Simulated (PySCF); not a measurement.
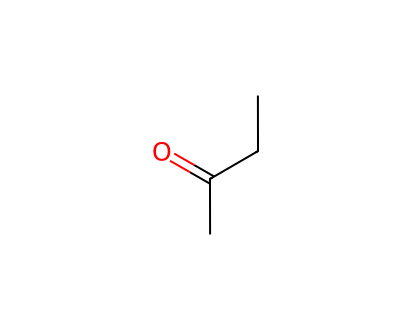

Figure made from data computed with PySCF.

Skeletal drawing of a molecule.

Q: Write the SMILES.

A: CCC(C)=O

Q: Give the formula, hydrogens included.

A: C4H8O.

Cost: the PBE0-D3(BJ)/def2-SVP geometry optimisation behind this (13 atoms in its input) took 38 s of wall time on one thread (processor not recorded).
